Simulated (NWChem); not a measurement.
# Energy and gradient calculation, with input and output: Si$_{2}$H$_{5}$Cl

The run: energy and gradient calculation of Si$_{2}$H$_{5}$Cl. Method and program: PBE0/cc-pVDZ, RKS (NWChem 7.3.0).

The geometry comes from this level: PBE0-D4/def2-TZVP.

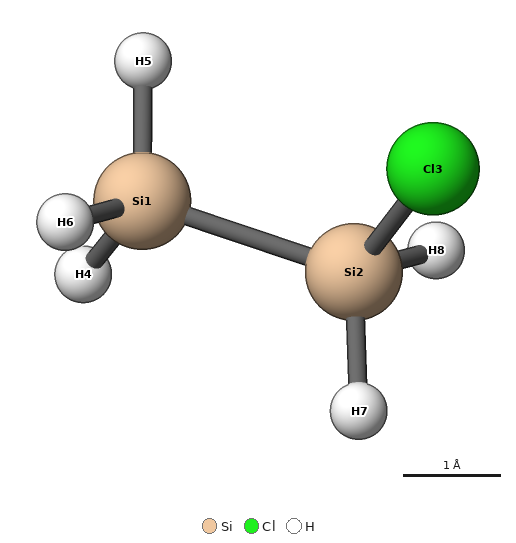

Fig. 1: The structure (ball-and-stick view, seen at a tilt; atoms are numbered from 1 in the order of the input).

Input
```python
from ase import Atoms
from ase.calculators.nwchem import NWChem

atoms = Atoms(['Si', 'Si', 'Cl', 'H', 'H', 'H', 'H', 'H'], positions=[
    [-0.706500, 0.881800, -0.390300],
    [0.573400, -0.938800, 0.325900],
    [2.431600, -0.252900, 0.908000],
    [-2.053000, 0.410100, -0.813000],
    [-0.034300, 1.540700, -1.540000],
    [-0.854500, 1.855700, 0.722100],
    [-0.041800, -1.622800, 1.491400],
    [0.777200, -1.930900, -0.759900],
])

calc = NWChem(
    label='clh5si2',
    theory='dft',
    memory='2200 mb',
    basis='cc-pVDZ',
    basispar='spherical bse',
    dft={'xc': 'pbe0', 'mult': '1', 'grid': 'xfine', 'convergence': 'energy 1e-08', 'iterations': '100', 'mulliken': None},
)
atoms.calc = calc

forces = atoms.get_forces()
print("Total energy (eV):", round(atoms.get_potential_energy(), 6))
print("forces (eV/A):")
for s, f in zip(atoms.symbols, forces):
    print(f"{s:2s} {f[0]:10.5f} {f[1]:10.5f} {f[2]:10.5f}")
print("dipole (e A):", atoms.get_dipole_moment().round(4))
```

File clh5si2.nwi
```
title "clh5si2"

permanent_dir clh5si2

scratch_dir clh5si2

start clh5si2

geometry units angstrom nocenter noautosym noautoz
  Si -7.0650000000000002e-01 8.8180000000000003e-01 -3.9029999999999998e-01
  Si 5.7340000000000002e-01 -9.3879999999999997e-01 3.2590000000000002e-01
  Cl 2.4316000000000000e+00 -2.5290000000000001e-01 9.0800000000000003e-01
  H  -2.0529999999999999e+00 4.1010000000000002e-01 -8.1299999999999994e-01
  H  -3.4299999999999997e-02 1.5407000000000000e+00 -1.5400000000000000e+00
  H  -8.5450000000000004e-01 1.8556999999999999e+00 7.2209999999999996e-01
  H  -4.1799999999999997e-02 -1.6228000000000000e+00 1.4914000000000001e+00
  H  7.7720000000000000e-01 -1.9309000000000001e+00 -7.5990000000000002e-01
end

memory 2200 mb

basis spherical bse noprint
   * library cc-pVDZ
end

dft
  xc pbe0
  mult 1
  grid xfine
  convergence energy 1e-08
  iterations 100
  mulliken
end

task dft gradient
```

Launch command:
```bash
export ASE_NWCHEM_COMMAND="nwchem PREFIX.nwi > PREFIX.nwo"
python run.py
```

Log
```
Total energy (eV): -28349.458562
forces (eV/A):
Si    0.05081   -0.07425    0.02864
Si   -0.40845   -0.03224   -0.14444
Cl    0.53633    0.19016    0.16908
H    -0.20188   -0.07297   -0.06294
H     0.10202    0.09714   -0.17355
H    -0.02206    0.14388    0.16908
H    -0.09323   -0.10120    0.18481
H     0.03641   -0.15051   -0.17062
dipole (e A): [-0.2922 -0.0513 -0.0991]
```

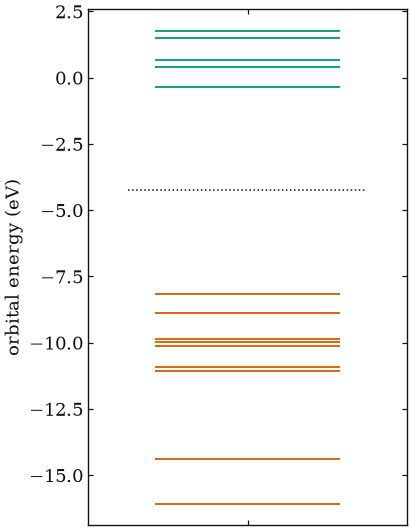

Fig. 2: Orbital energies near the frontier; the dotted line parts filled from empty levels, and levels within 0.02 eV of each other stand side by side. Highest filled −8.16 eV, lowest empty −0.35 eV, 7.81 eV apart.

Key numbers

| quantity | value |
| --- | --- |
| outcome | converged |
| total energy | −1041.823395 hartree |
| basis functions | 79 |
| largest force | 0.594 eV/Å |
| HOMO | −8.16 eV |
| LUMO | −0.35 eV |
| dipole moment | 1.50 D |
| hardware | 1 thread of AMD EPYC (Zen 3), 32 GiB of memory available, shared host |
| wall time | 72 s |
| peak memory | 0.13 GiB |
